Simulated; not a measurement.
# Ta2Br3N: from a guess to a relaxed structure, part 2 of 3

Aim: relax a trial structure of Ta2Br3N and see where it ends.

DFT PBE, scalar-relativistic, plane waves, PAW. The steps go on from the part before.

### 4 Final relaxation

The input, input.yaml:

```yaml
crystal:
  lattice:
    - [6.37049784, 0.0, 0.0]
    - [-3.18524892, 5.51701296, 0.0]
    - [0.0, 0.0, 3.85935763]
  atoms:
    - { symbol: Ta, position: [0.33333333, 0.66666667, 0.0], spin: 0.47 }
    - { symbol: Ta, position: [0.66666667, 0.33333333, 0.0], spin: 0.47 }
    - { symbol: Br, position: [0.5, 0.0, 0.5] }
    - { symbol: Br, position: [0.5, 0.5, 0.5] }
    - { symbol: Br, position: [0.0, 0.5, 0.5] }
    - { symbol: "N", position: [0.0, 0.0, 0.0], spin: 2.45 }
basis:
  ecutwfc: 420
kpoints:
  mp_grid: { grid: [6, 6, 10] }
hamiltonian:
  xc: pbe
scf:
  occupations: { method: gaussian, width: 0.1 }
output:
  forces: true
  stress: true
  eigenvalues: true
  populations: true
magnetization:
  spin_polarized: true
relax:
  adjacent_minimum: "off"
  f_tol: 0.01
  max_steps: 80
  cell: { stress_tol: 0.05 }
```

Command:

```console
$ dft run input.yaml --threads 1 --pin off --max-ram 2048MiB --backend cpu --events-out ev --progress --plain --runs-dir out
```

What it wrote:

```text
Warning: RAYON_NUM_THREADS=1 ignored (pool sized by the plan → 1); use --threads N
Engine: dft, aarch64-unknown-linux-gnu
Pseudopotentials: kind: paw
Pseudopotential: Ta, paw, valence charge 13, recommended cutoff 420 eV (normal), Ta.paw
Pseudopotential: Br, paw, valence charge 7, recommended cutoff 420 eV (normal), Br.paw
Pseudopotential: N, paw, valence charge 5, recommended cutoff 420 eV (normal), N.paw
Functional definition: PBE
  parameter kappa = 0.804
  parameter beta = 0.06672455060314922
  exchange = pbe_x(kappa = kappa, mu = beta*pi^2/3)
  correlation = pbe_c(beta = beta)
Crystal: 6 atoms, lattice volume = 135.641 Å³
Basis set: ecut = 420 eV, 2677 PW (Γ), exchange–correlation on 90×90×54 points (8 copies of the dense FFT grid, shifted against one another)
Bands: 34, of which v1, the nominal top of the filled ones, is band 26 counted from 1 (25 counted from 0)
Symmetry: 24 space group operations
Space group: P6/mmm (ITA 191), of the structure as read, at distance tolerance 5.1e-5 Å
Magnetic group: BNS 191.233 (UNI 1463), of the structure as read, at distance tolerance 5.1e-5 Å
k-points: 42 of 360
Non-local potential: Ta, projectors of the file, l = 0: 3, l = 1: 2, l = 2: 2, l = 3: 1
Non-local potential: Br, projectors of the file, l = 0: 2, l = 1: 2, l = 2: 2
Non-local potential: N, projectors of the file, l = 0: 2, l = 1: 2, l = 2: 1
PAW form: soft (Blöchl's): semilocal exchange-correlation on the pseudo side does not see the compensation charge
PAW one-centre angular grid: Ta, 590 points (default); XC on 64 Gauss nodes
PAW one-centre angular grid: Br, 110 points (default); XC on 64 Gauss nodes
PAW one-centre angular grid: N, 110 points (default); XC on 64 Gauss nodes
Starting moments: Σ|m| = 3.39 μB on 3 of 6 sites
Initial wavefunctions: pseudopotential atomic-orbital guess
Functional: x = pbe(κ = 0.804, μ = 0.2195149727645171), c = pbe(β = 0.06672455060314922)
SCF iter   1: F=—  HF=-28589.228965 eV  |F-HF|=—  |Δ(HF+E_count)|=         —  Δρ=3.11e-2 (↑2.83e-2 ↓3.11e-2)  dr2=1.04e1  dr2_m=2.40e-2  M=3.304 μB ∫|m|=3.317 μB  β_m=0.30  ethr=3.10e-3  ⟨swp⟩=7.1  Hψ=13230  notcnv=0
Mixer restart at iter 1: flushing history
preconditioner: auto → Kerker (q_TF=auto, 2.325 Å⁻¹)  [metal: Δε(μ)=0.007 eV  Ē_g=7.679 eV  σ=0.100 eV  W_gap=0.04  n_scr=32 (ndim 8)  ℏωp=19.1 eV  f_vac=0.023  D(μ)=6.60/eV (n_scr^D=56)]
spin=Collinear: Kerker preconditioning applied to the charge; magnetization (m = ρ↑ − ρ↓) channel mixes plain (no charge-response kernel on spin).
SCF iter   2: F=—  HF=-28589.281704 eV  |F-HF|=—  |Δ(HF+E_count)|=   5.27e-2  Δρ=2.15e-2 (↑1.86e-2 ↓2.15e-2)  dr2=5.23e0  dr2_m=2.23e-2  M=3.306 μB ∫|m|=3.318 μB  β_m=0.62  ethr=3.10e-3  ⟨swp⟩=3.0  Hψ=5046  notcnv=0  defer=97
SCF iter   3: F=—  HF=-28588.289356 eV  |F-HF|=—  |Δ(HF+E_count)|=   9.92e-1  Δρ=5.37e-3 (↑4.08e-3 ↓5.37e-3)  dr2=1.77e-1  dr2_m=4.35e-3  M=3.129 μB ∫|m|=3.189 μB  β_m=0.81  ethr=3.10e-3  ⟨swp⟩=3.2  Hψ=6328  notcnv=0  defer=97
SCF iter   4: F=—  HF=-28588.497013 eV  |F-HF|=—  |Δ(HF+E_count)|=         —  Δρ=4.73e-3 (↑2.97e-3 ↓4.73e-3)  dr2=6.22e-2  dr2_m=1.27e-2  M=2.919 μB ∫|m|=3.031 μB  β_m=0.81  ethr=3.40e-4  ⟨swp⟩=2.3  Hψ=5400  notcnv=0  defer=89
Mixer restart at iter 4: flushing history
SCF iter   5: F=—  HF=-28588.503768 eV  |F-HF|=—  |Δ(HF+E_count)|=   6.76e-3  Δρ=2.16e-3 (↑2.16e-3 ↓2.16e-3)  dr2=2.16e-2  dr2_m=3.35e-3  M=2.884 μB ∫|m|=3.005 μB  β_m=0.90  ethr=1.20e-4  ⟨swp⟩=2.0  Hψ=3753  notcnv=0  defer=95
SCF iter   6: F=—  HF=-28588.504764 eV  |F-HF|=—  |Δ(HF+E_count)|=   9.96e-4  Δρ=1.48e-3 (↑5.42e-4 ↓1.48e-3)  dr2=4.33e-3  dr2_m=9.37e-4  M=2.845 μB ∫|m|=2.974 μB  β_m=0.95  ethr=4.15e-5  ⟨swp⟩=2.0  Hψ=4637  notcnv=0  defer=94
SCF iter   7: F=—  HF=-28588.506985 eV  |F-HF|=—  |Δ(HF+E_count)|=   2.22e-3  Δρ=4.94e-4 (↑3.32e-4 ↓4.94e-4)  dr2=1.32e-3  dr2_m=1.37e-4  M=2.820 μB ∫|m|=2.953 μB  β_m=0.98  ethr=8.33e-6  ⟨swp⟩=2.0  Hψ=4081  notcnv=0  defer=94
SCF iter   8: F=—  HF=-28588.507294 eV  |F-HF|=—  |Δ(HF+E_count)|=   3.09e-4  Δρ=2.10e-4 (↑2.10e-4 ↓2.03e-4)  dr2=1.20e-4  dr2_m=4.43e-5  M=2.764 μB ∫|m|=2.907 μB  β_m=0.99  ethr=2.53e-6  ⟨swp⟩=2.1  Hψ=4110  notcnv=0  defer=94
SCF iter   9: F=—  HF=-28588.507384 eV  |F-HF|=—  |Δ(HF+E_count)|=   8.98e-5  Δρ=1.62e-4 (↑1.38e-4 ↓1.62e-4)  dr2=1.98e-5  dr2_m=2.65e-5  M=2.729 μB ∫|m|=2.878 μB  β_m=0.99  ethr=2.31e-7  ⟨swp⟩=2.0  Hψ=4660  notcnv=0  defer=94
SCF iter  10: F=—  HF=-28588.507479 eV  |F-HF|=—  |Δ(HF+E_count)|=   9.47e-5  Δρ=1.23e-4 (↑1.23e-4 ↓1.23e-4)  dr2=5.77e-6  dr2_m=1.76e-5  M=2.674 μB ∫|m|=2.833 μB  β_m=1.00  ethr=3.81e-8  ⟨swp⟩=3.0  Hψ=5540  notcnv=0  defer=94
SCF iter  11: F=—  HF=-28588.507518 eV  |F-HF|=—  |Δ(HF+E_count)|=   3.93e-5  Δρ=1.18e-4 (↑1.18e-4 ↓1.10e-4)  dr2=1.86e-6  dr2_m=1.59e-5  M=2.649 μB ∫|m|=2.813 μB  β_m=0.15  ethr=1.11e-8  ⟨swp⟩=2.6  Hψ=5288  notcnv=0  defer=94
SCF iter  12: F=—  HF=-28588.507549 eV  |F-HF|=—  |Δ(HF+E_count)|=   3.07e-5  Δρ=1.11e-4 (↑1.10e-4 ↓1.11e-4)  dr2=4.64e-7  dr2_m=1.51e-5  M=2.625 μB ∫|m|=2.794 μB  β_m=0.32  ethr=3.58e-9  ⟨swp⟩=3.0  Hψ=5733  notcnv=0  defer=94
SCF iter  13: F=—  HF=-28588.507652 eV  |F-HF|=—  |Δ(HF+E_count)|=   1.03e-4  Δρ=1.33e-4 (↑1.33e-4 ↓1.32e-4)  dr2=9.05e-7  dr2_m=2.16e-5  M=2.551 μB ∫|m|=2.737 μB  β_m=1.00  ethr=8.93e-10  ⟨swp⟩=4.0  Hψ=8252  notcnv=0  defer=94
SCF iter  14: F=-28588.507983 eV  HF=-28588.507983 eV  |F-HF|=3.34e-7  |Δ(HF+E_count)|=   3.31e-4  Δρ=2.58e-4 (↑2.58e-4 ↓2.58e-4)  dr2=9.77e-7  dr2_m=8.24e-5  M=2.392 μB ∫|m|=2.625 μB  β_m=0.54  ethr=8.93e-10  ⟨swp⟩=4.7  Hψ=8759  notcnv=0  defer=94
SCF iter  15: F=-28588.508791 eV  HF=-28588.508797 eV  |F-HF|=6.14e-6  |Δ(HF+E_count)|=   8.14e-4  Δρ=5.10e-4 (↑5.10e-4 ↓4.96e-4)  dr2=5.95e-6  dr2_m=3.13e-4  M=2.188 μB ∫|m|=2.546 μB  β_m=1.00  ethr=8.93e-10  ⟨swp⟩=4.8  Hψ=9073  notcnv=0  defer=94
SCF iter  16: F=-28588.509875 eV  HF=-28588.509907 eV  |F-HF|=3.20e-5  |Δ(HF+E_count)|=   1.11e-3  Δρ=7.49e-4 (↑7.49e-4 ↓7.13e-4)  dr2=3.67e-5  dr2_m=6.58e-4  M=2.017 μB ∫|m|=2.562 μB  β_m=0.81  ethr=8.93e-10  ⟨swp⟩=4.6  Hψ=8904  notcnv=0  defer=94
SCF iter  17: F=-28588.512847 eV  HF=-28588.512991 eV  |F-HF|=1.44e-4  |Δ(HF+E_count)|=   3.08e-3  Δρ=1.12e-3 (↑1.12e-3 ↓1.03e-3)  dr2=2.61e-4  dr2_m=1.40e-3  M=1.689 μB ∫|m|=2.810 μB  β_m=1.00  ethr=8.93e-10  ⟨swp⟩=5.2  Hψ=10144  notcnv=0  defer=96
SCF iter  18: F=-28588.518457 eV  HF=-28588.519434 eV  |F-HF|=9.77e-4  |Δ(HF+E_count)|=   6.44e-3  Δρ=1.34e-3 (↑1.34e-3 ↓1.20e-3)  dr2=2.04e-3  dr2_m=1.72e-3  M=1.154 μB ∫|m|=3.300 μB  β_m=1.00  ethr=8.93e-10  ⟨swp⟩=5.9  Hψ=11158  notcnv=0  defer=102
SCF iter  19: F=-28588.518263 eV  HF=-28588.523116 eV  |F-HF|=4.85e-3  |Δ(HF+E_count)|=   3.68e-3  Δρ=1.24e-3 (↑9.63e-4 ↓1.24e-3)  dr2=9.69e-3  dr2_m=4.33e-4  M=0.447 μB ∫|m|=3.979 μB  β_m=1.00  ethr=8.93e-10  ⟨swp⟩=6.2  Hψ=12655  notcnv=0  defer=105  recentre
SCF iter  20: F=-28588.520932 eV  HF=-28588.522063 eV  |F-HF|=1.13e-3  |Δ(HF+E_count)|=   1.05e-3  Δρ=9.94e-4 (↑7.30e-4 ↓9.94e-4)  dr2=2.44e-3  dr2_m=6.74e-4  M=0.867 μB ∫|m|=3.573 μB  β_m=1.00  ethr=8.93e-10  ⟨swp⟩=6.0  Hψ=11791  notcnv=0  defer=101
SCF iter  21: F=-28588.520614 eV  HF=-28588.522110 eV  |F-HF|=1.50e-3  |Δ(HF+E_count)|=   4.72e-5  Δρ=1.17e-3 (↑8.00e-4 ↓1.17e-3)  dr2=3.89e-3  dr2_m=6.83e-4  M=0.312 μB ∫|m|=4.124 μB  β_m=1.00  ethr=8.93e-10  ⟨swp⟩=6.4  Hψ=12303  notcnv=0  defer=105  recentre
SCF iter  22: F=-28588.522467 eV  HF=-28588.522323 eV  |F-HF|=1.43e-4  |Δ(HF+E_count)|=   2.13e-4  Δρ=7.06e-4 (↑4.93e-4 ↓7.06e-4)  dr2=5.19e-4  dr2_m=3.85e-4  M=0.761 μB ∫|m|=3.695 μB  β_m=1.00  ethr=8.93e-10  ⟨swp⟩=6.1  Hψ=11527  notcnv=0  defer=102
SCF iter  23: F=-28588.522943 eV  HF=-28588.522887 eV  |F-HF|=5.58e-5  |Δ(HF+E_count)|=   5.63e-4  Δρ=5.29e-4 (↑3.89e-4 ↓5.29e-4)  dr2=3.09e-4  dr2_m=2.26e-4  M=0.693 μB ∫|m|=3.764 μB  β_m=1.00  ethr=8.93e-10  ⟨swp⟩=4.1  Hψ=8780  notcnv=0  defer=103
SCF iter  24: F=-28588.523367 eV  HF=-28588.523344 eV  |F-HF|=2.23e-5  |Δ(HF+E_count)|=   4.58e-4  Δρ=2.29e-4 (↑1.89e-4 ↓2.29e-4)  dr2=4.86e-5  dr2_m=4.66e-5  M=0.626 μB ∫|m|=3.834 μB  β_m=1.00  ethr=8.93e-10  ⟨swp⟩=4.6  Hψ=8841  notcnv=0  defer=103
SCF iter  25: F=-28588.523432 eV  HF=-28588.523422 eV  |F-HF|=1.02e-5  |Δ(HF+E_count)|=   7.72e-5  Δρ=1.08e-4 (↑7.23e-5 ↓1.08e-4)  dr2=8.39e-6  dr2_m=8.44e-6  M=0.624 μB ∫|m|=3.839 μB  β_m=1.00  ethr=8.93e-10  ⟨swp⟩=3.8  Hψ=7587  notcnv=0  defer=103
SCF iter  26: F=-28588.523446 eV  HF=-28588.523446 eV  |F-HF|=4.42e-7  |Δ(HF+E_count)|=   2.44e-5  Δρ=4.07e-5 (↑3.21e-5 ↓4.07e-5)  dr2=2.65e-6  dr2_m=1.38e-6  M=0.599 μB ∫|m|=3.865 μB  β_m=1.00  ethr=8.93e-10  ⟨swp⟩=4.0  Hψ=8080  notcnv=0  defer=103
SCF iter  27: F=-28588.523449 eV  HF=-28588.523449 eV  |F-HF|=2.57e-9  |Δ(HF+E_count)|=   3.00e-6  Δρ=8.03e-6 (↑4.66e-6 ↓8.03e-6)  dr2=8.73e-8  dr2_m=3.89e-8  M=0.606 μB ∫|m|=3.857 μB  β_m=1.00  ethr=8.93e-10  ⟨swp⟩=3.1  Hψ=6215  notcnv=0  defer=103
SCF iter  28: F=-28588.523449 eV  HF=-28588.523449 eV  |F-HF|=8.84e-9  |Δ(HF+E_count)|=   8.94e-8  Δρ=1.38e-6 (↑7.93e-7 ↓1.38e-6)  dr2=1.19e-8  dr2_m=3.73e-10  M=0.608 μB ∫|m|=3.856 μB  ethr=1.68e-10  ⟨swp⟩=10.3  Hψ=13277  notcnv=0
at 8 of the mixer's solves, the last at iteration 20, it left a direction of its history that read negative out of its fit and stepped the other way along it
SCF 1 converged in 28 iterations: F = -28588.523449 eV  dr2 = 1.19e-8
relax step   1: F+E_penalty+E_count = -28588.52344915 eV  Δ(F+E_penalty+E_count) = +0.000e0 eV  max|allowed force component| = 5.551e-17 eV/Å  Δτ_max = 0.0000 Å  P = +3.005 GPa  Ω = 135.641 Å³  (28 SCF iters, dr2 threshold 1.00e-7 eV, accepted)
[... from here on, the SCF cycles and remarks between the steps are left out ...]
relax step   2: F+E_penalty+E_count = -28588.92482813 eV  Δ(F+E_penalty+E_count) = -4.014e-1 eV  max|allowed force component| = 3.701e-17 eV/Å  Δτ_max = 0.0000 Å  P = -0.424 GPa  Ω = 138.946 Å³  energy of the carried Pulay correction = -1.672e-3 eV  (16 SCF iters, dr2 threshold 6.00e-7 eV, accepted)
relax step   3: F+E_penalty+E_count = -28589.24826485 eV  Δ(F+E_penalty+E_count) = -3.234e-1 eV  max|allowed force component| = 3.238e-17 eV/Å  Δτ_max = 0.0000 Å  P = -0.672 GPa  Ω = 135.632 Å³  energy of the carried Pulay correction = +2.090e-4 eV  (10 SCF iters, dr2 threshold 6.00e-7 eV, accepted)
relax step   4: F+E_penalty+E_count = -28589.27581800 eV  Δ(F+E_penalty+E_count) = -2.755e-2 eV  max|allowed force component| = 4.626e-18 eV/Å  Δτ_max = 0.0000 Å  P = +0.182 GPa  Ω = 132.807 Å³  energy of the carried Pulay correction = +1.800e-3 eV  (9 SCF iters, dr2 threshold 6.00e-7 eV, accepted)
relax step   5: F+E_penalty+E_count = -28589.27763522 eV  Δ(F+E_penalty+E_count) = -1.817e-3 eV  max|allowed force component| = 6.939e-18 eV/Å  Δτ_max = 0.0000 Å  P = -0.032 GPa  Ω = 133.446 Å³  energy of the carried Pulay correction = +1.437e-3 eV  (8 SCF iters, dr2 threshold 5.47e-7 eV, accepted)
relax step   6: F+E_penalty+E_count = -28589.28582781 eV  Δ(F+E_penalty+E_count) = -8.193e-3 eV  max|allowed force component| = 9.252e-18 eV/Å  Δτ_max = 0.0000 Å  P = +0.030 GPa  Ω = 133.446 Å³  stress off target by 2.30e-1 GPa  SCF on the basis re-selected at this cell (its energy is not comparable with the rows above)  (13 SCF iters)
relax step   7: F+E_penalty+E_count = -28589.28606309 eV  Δ(F+E_penalty+E_count) = -2.353e-4 eV  max|allowed force component| = 8.095e-18 eV/Å  Δτ_max = 0.0000 Å  P = +0.004 GPa  Ω = 133.427 Å³  energy of the carried Pulay correction = +1.777e-5 eV  (7 SCF iters, dr2 threshold 1.33e-7 eV, accepted)
relax step   8: F+E_penalty+E_count = -28589.28604295 eV  Δ(F+E_penalty+E_count) = +2.014e-5 eV  max|allowed force component| = 6.746e-18 eV/Å  Δτ_max = 0.0000 Å  P = +0.004 GPa  Ω = 133.427 Å³  stress off target by 1.49e-2 GPa  SCF on the basis re-selected at this cell (its energy is not comparable with the rows above)  (8 SCF iters)
basis re-selected at this cell: Δ(F+E_penalty+E_count) = +2.014e-5 eV, ΔP = -0.000 GPa vs the last step (what re-selecting the basis moved, of the pressure what is left beyond the Pulay correction that the steps carried, after the strain that the cell walked since its last selection, with what the two solves' SCF thresholds leave and, on support functions, any second-order correction that the steps lacked; it is no measure of the basis error at this ecutwfc). This SCF's stress stands 1.49e-2 GPa from its target on what of the cell is left free (relax.cell.stress_tol is 5.00e-2 GPa) and its largest allowed force component is 6.75e-18 eV/Å (relax.f_tol is 1.00e-2 eV/Å): within both
SCF converged after 8 iterations
Magnetization: 2.3370 μB (27.1685 up, 24.8315 down)
Absolute magnetization: 2.4833 μB (∫|ρ↑−ρ↓|, with the PAW one-centre terms)
Spin contamination: 0.1791 ħ² per cell (⟨S²⟩ above its minimum at these occupations)
Per-site moments (μB) at R_I (Å): [(0.10611033103536217, 1.1380112382863181), (0.10611033103536212, 1.1380112382863181), (0.01474619497966686, 1.1380112382863181), (0.01474619497966684, 1.1380112382863181), (0.014746194979666876, 1.1380112382863181), (1.9609558440817312, 1.4252515792139575)]
Free energy (F): -28589.286043 eV
Harris-Foulkes:  -28589.286043 eV  (|F-HF|=4.00e-11)
Internal energy: -28589.258581 eV  (E = F + TS)
E sigma→0 (E₀):  -28589.272312 eV
Entropy (-TS):   -0.027462 eV (-4.577 meV/atom)
Fermi energy:    9.331206 eV
--- Per-component energies (eV) ---
  E_band       = -453.005092
  E_kinetic    = 1251.296056
  E_local      = -2787.993415  (includes V_loc(G=0)·N_el)
  E_nonlocal   = 288.088882
  E_hartree    = 929.520324
  E_xc         = -1283.468793
  E_vxc        = -786.161458  (∫ρ·V_xc dr)
  E_paw        = -23658.738277  (= ΣΔE_a)
  E_vpaw       = -277.276213  (= ΣTr[D̂ρ^β])
  E_aug_tail   = 0.000327  (compensation charges beyond the density's cutoff)
  E_ewald      = -3327.963685
  E_smearing   = -0.027462  (= −TS)
  E_closure    = 0.000000  (closes the sum)
  Σ components = -28589.286043   (vs F -28589.286043, Δ=0.00e0)
--- Forces (eV/Å), atoms counted from 1 ---
  atom   1  Ta     0.00000000    -0.00000000    -0.00000000
  atom   2  Ta     0.00000000     0.00000000     0.00000000
  atom   3  Br    -0.00000000     0.00000000     0.00000000
  atom   4  Br    -0.00000000     0.00000000     0.00000000
  atom   5  Br     0.00000000     0.00000000     0.00000000
  atom   6  N      0.00000000    -0.00000000     0.00000000
  max |Σ_I F_I| component: 1.16e-18 eV/Å
--- Stress (GPa, compression-positive) ---
       -0.001490       0.000000       0.000000
        0.000000      -0.001490      -0.000000
        0.000000      -0.000000       0.014896
  P = ⅓ Tr σ = 0.0040 GPa (0.040 kbar)
--- Band table (eV; the first three rows and the last of 84) ---
  k-point 0 ↑: bands = ["-59.8086", "-59.8031", "-26.4224", "-26.3981", "-26.2544", "-26.2544", "-26.1688", "-26.1688", "-8.9147", "-6.9795", "-6.9795", "-4.0665", "-0.1928", "3.0877", "3.0877", "3.2586", "3.2586", "3.3316", "6.6957", "6.8307", "6.8307", "7.2857", "7.4387", "7.9071", "7.9071", "8.9090", "8.9090", "8.9513", "8.9513", "10.0309", "10.9180", "10.9180", "11.6733", "12.9954"]
[... 3 lines left out ...]
--- Relaxed structure (6 steps of the walk, 6 accepted, 2 SCFs on fresh bases) ---
  F+E_penalty+E_count = -28589.28604295 eV   max|allowed force component| = 6.746e-18 eV/Å   (the final SCF, on the basis selected at the relaxed cell)
  cell:  # Å, volume = 133.4274 Å³
    - [5.984504603069946, -2.5470948319788758e-33, -5.96975351245049e-35]
    - [-2.992252301534973, 5.182733015323483, 5.569855854281999e-35]
    - [-8.438686189804628e-35, -1.808289897815277e-35, 4.301876925962769]
  atoms:
    - { symbol: Ta, position: [0.3333333333333333, 0.6666666666666666, 2.0514474971264495e-34] }
    - { symbol: Ta, position: [0.6666666666666666, 0.3333333333333333, 1.3444851972576252e-34] }
    - { symbol: Br, position: [0.5, -2.190027501344297e-34, 0.49999999999999994] }
    - { symbol: Br, position: [0.5, 0.49999999999999994, 0.49999999999999994] }
    - { symbol: Br, position: [-2.7755575615628914e-17, 0.49999999999999994, 0.49999999999999994] }
    - { symbol: N, position: [1.2089669850537308e-35, 4.5882358344057055e-35, 3.832114024939699e-35] }
--- Löwdin populations: 6 sites ---
  site symbol       q [e]    m [muB]
     0     Ta     12.6435     0.1092
     1     Ta     12.6435     0.1092
     2     Br      6.9456     0.0075
     3     Br      6.9456     0.0075
     4     Br      6.9456     0.0075
     5      N      5.4696     2.0903
  spilling = 0.007818 (of n_electrons = 52.000000)
```

Run time: 4.2 min. Hardware: 1 thread of Arm Neoverse V2, shared host; peak memory 0.59 GiB.

Step by step:

```csv
step,energy from step 1 (eV/cell),largest force component (eV/Å),pressure (GPa),volume (Å³)
1,0.0000,0.0000,3.00,135.64
2,-0.4014,0.0000,-0.42,138.95
3,-0.7248,0.0000,-0.67,135.63
4,-0.7524,0.0000,0.18,132.81
5,-0.7542,0.0000,-0.03,133.45
6,-0.7624,0.0000,0.03,133.45
7,-0.7626,0.0000,0.00,133.43
8,-0.7626,0.0000,0.00,133.43
```

Step 1 is the start. Steps 6, 8 each repeat the geometry before them on a plane-wave basis chosen anew, so the energy can jump there without any move.

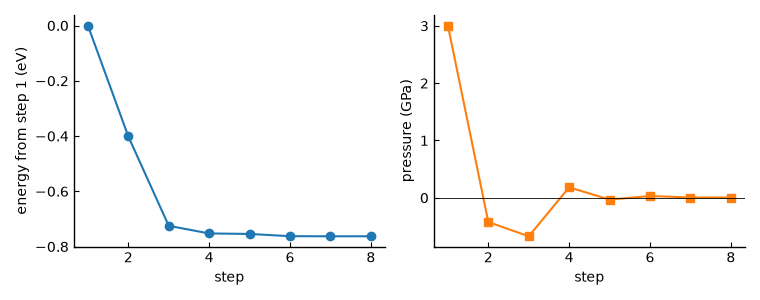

Energy and pressure along the relaxation.

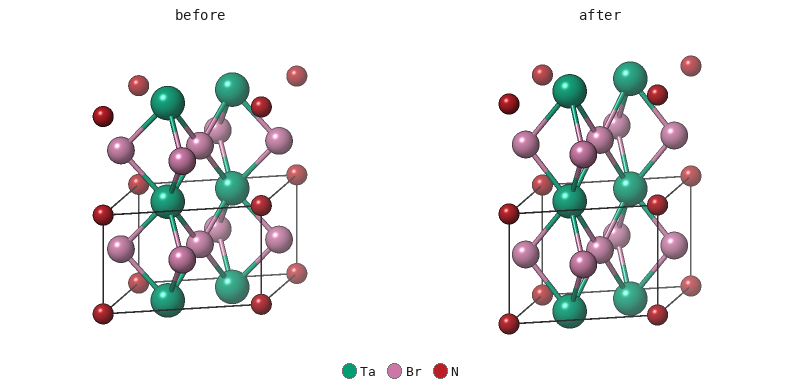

Before and after, at one scale.

|  | before | after | change |
| --- | --- | --- | --- |
| a (Å) | 6.370 | 5.985 | -6.1 % |
| b (Å) | 6.370 | 5.985 | -6.1 % |
| c (Å) | 3.859 | 4.302 | +11.5 % |
| volume (Å³/atom) | 22.61 | 22.24 | -1.6 % |
| shortest distance (Å) | 2.666 | 2.759 | +3.5 % |
| space group (0.01 Å) | P6/mmm | P6/mmm | same |

Forces and stress were held to the start's 24 operations: a distortion of lower symmetry was not tested.

By site:

```
atom  moment in the atom's sphere (μB)  Löwdin electrons
 Ta1                              0.11             12.64
 Ta2                              0.11             12.64
 Br3                              0.01              6.95
 Br4                              0.01              6.95
 Br5                              0.01              6.95
  N6                              1.96              5.47
```

The Löwdin counts miss 0.41 of the 52 electrons, which the atomic orbitals do not span, so they are no charges.

(Part 2 of 3 ends here.)
